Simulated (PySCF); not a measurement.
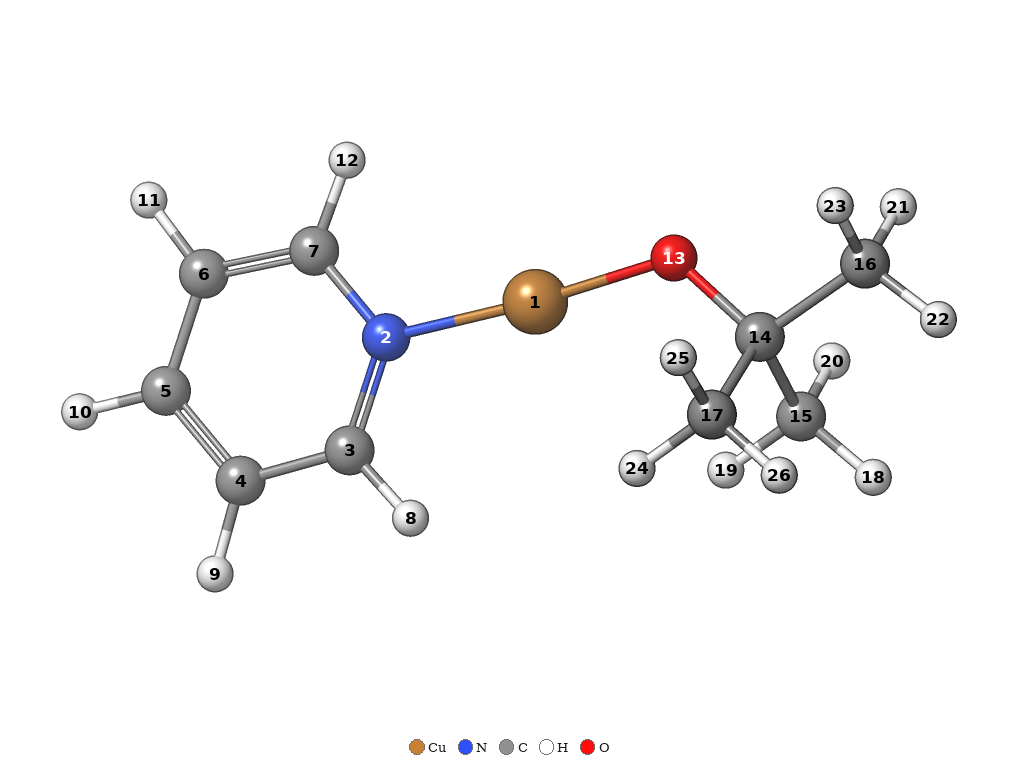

Charge 0, singlet. Computed geometry: PBE0-D3(BJ)/def2-SVP optimisation. No frequency run is at hand to confirm it as a minimum. Other spin states may lie lower.

Give the bond lengths. Leave out bonds to hydrogen.

| bond | length (Å) |
| --- | --- |
| Cu1–N2 | 1.893 |
| Cu1–O13 | 1.789 |
| N2–C3 | 1.343 |
| N2–C7 | 1.343 |
| C3–C4 | 1.389 |
| C4–C5 | 1.393 |
| C5–C6 | 1.393 |
| C6–C7 | 1.389 |
| O13–C14 | 1.385 |
| C14–C15 | 1.535 |
| C14–C16 | 1.533 |
| C14–C17 | 1.535 |

Cost: the PBE0-D3(BJ)/def2-SVP geometry optimisation behind this (26 atoms in its input) needed 5.5 min on 2 threads of AMD EPYC 9R45, with a peak memory of 1.7 GiB. The host was shared with other jobs.
